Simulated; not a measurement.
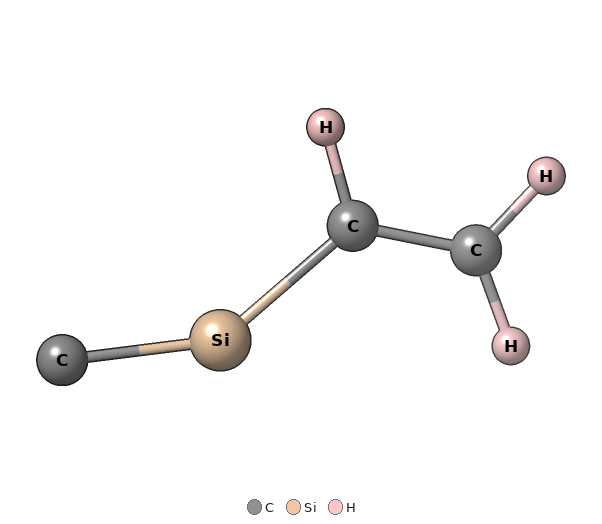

All atoms lie in one plane, which faces the viewer. State: charge −1, singlet. The computed structure is the end point of a PBE-D4/def2-SVPD optimisation. No frequency run is at hand to confirm it as a minimum.

> Which symmetry elements does this geometry have?

It has 1 mirror plane, so the point group is Cs. The group has 2 operations. The geometry is achiral, and symmetry allows a dipole moment.

The run behind this (7 atoms in its input) took 7.5 s on 2 threads of Intel Xeon 6975P-C. The host was shared, and the program was a development build.
